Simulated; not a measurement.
## Energy and gradient calculation, with input and output: AlNH$_{3}$O

The run: energy and gradient calculation of AlNH$_{3}$O, multiplicity 2, SMILES [NH2][Al][OH]. Method and program: LC-wPBE/6-311++G(3df,3pd), UKS.

The geometry comes from this level: PBE0-D4/def2-TZVP. Figures and captions count atoms from 1; the log counts them from 0 in places.

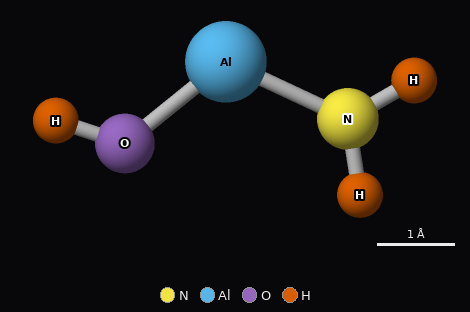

**Figure 1.** The structure (ball-and-stick view, seen on its broad side). Sticks mark near contacts. Bond lengths as drawn: Al–N 1.77 Å, Al–O 1.71 Å, H–N 1.01 Å and H–O 0.96 Å.

The input:
```yaml
crystal:
  periodic: [false, false, false]
  atoms:
    - {symbol: "N", position_ang: [-0.923900, 0.240200, -0.760800]}
    - {symbol: Al, position_ang: [0.595200, 0.601300, 0.070700]}
    - {symbol: O, position_ang: [1.194100, -0.618500, 1.101200]}
    - {symbol: H, position_ang: [-1.434300, -0.623600, -0.657200]}
    - {symbol: H, position_ang: [-1.394700, 0.861600, -1.396800]}
    - {symbol: H, position_ang: [2.005700, -0.525100, 1.596800]}
basis:
  gaussian:
    orbitals: 6-311++G_3df_3pd_.json
magnetization:
  spin_polarized: true
  initial_magnetization: 1
hamiltonian:
  xc: {name: LC-wPBE}
output:
  forces: true
  orbitals: {seedname: orbitals}
```

Run on 1 thread of AMD EPYC (Zen 3), 192 GiB of memory available, shared host.

Run as:
```bash
dft run run.yaml --threads 1 --pin off --max-ram 2610MiB --events-out events.jsonl --progress --plain --runs-dir runs
```

What the program printed:
```
Functional definition: LC-wPBE
  name "LC-wPBE"
  parameter omega = 0.4/bohr
  exchange = pbe_x_sr(omega) + exact_x_lr(omega)
  correlation = pbe_c
867 factors; their error is unknown
313 factors; integrals over basis functions are off by at most 3.5e-5 eV
mean field evaluation 1: about -10170.5063 eV, gradient 5.5e1 eV
mean field evaluation 2: about -10167.2694 eV, gradient 6.3e1 eV
mean field evaluation 4: about -10181.4718 eV, gradient 3.2e0 eV
mean field evaluation 8: about -10181.5407 eV, gradient 8.4e-2 eV
mean field evaluation 16: about -10181.5181 eV, gradient 1.9e-4 eV
mean field -10181.51809591 eV, -374.1638887440 hartree, gradient 7.7e-5 eV, S^2 0.751915; 0 other end points of the search recorded, 0 dependent functions left out
the calculation of the forces begins
reference -10181.51809592 eV, -374.1638887444 hartree; 16, 15 occupied and 163, 164 virtual orbitals, 867 factors
Total energy: -10181.51809592 eV, -374.1638887444 hartree
Atom 0 at    -0.923900     0.240200    -0.760800 Å, force     0.023271    -0.012994     0.022256 eV/Å
Atom 1 at     0.595200     0.601300     0.070700 Å, force    -0.108363     0.001093    -0.073150 eV/Å
Atom 2 at     1.194100    -0.618500     1.101200 Å, force     0.107545     0.038056     0.052426 eV/Å
Atom 3 at    -1.434300    -0.623600    -0.657200 Å, force     0.031473     0.054971    -0.007252 eV/Å
Atom 4 at    -1.394700     0.861600    -1.396800 Å, force     0.012994    -0.024727     0.021469 eV/Å
Atom 5 at     2.005700    -0.525100     1.596800 Å, force    -0.066920    -0.056401    -0.015749 eV/Å
Dipole moment:     0.037629     0.159523    -0.057090 e Å
```

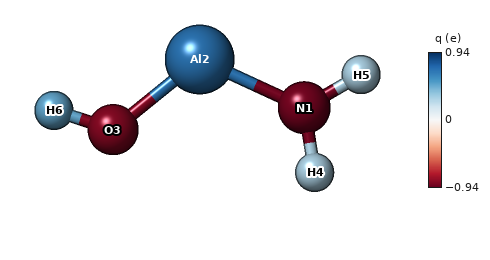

**Figure 2.** Mulliken charges, as the colour of each atom (ball-and-stick view, seen on its broad side; atoms are numbered from 1 in the order of the input). By element: N −0.89, Al +0.69, O −0.86 and H +0.29 to +0.48 e.

Summary:

| quantity | value |
| --- | --- |
| outcome | converged |
| total energy | −374.163889 hartree |
| basis functions | 179 |
| largest force | 0.131 eV/Å |
| ⟨S²⟩ | 0.752 |
| SCF solution under orbital rotations | stable |
| HOMO (either spin) | −8.29 eV |
| LUMO (either spin) | −0.27 eV |
| dipole moment | 0.83 D |
| wall time | 6.9 s |
| peak memory | 0.29 GiB |
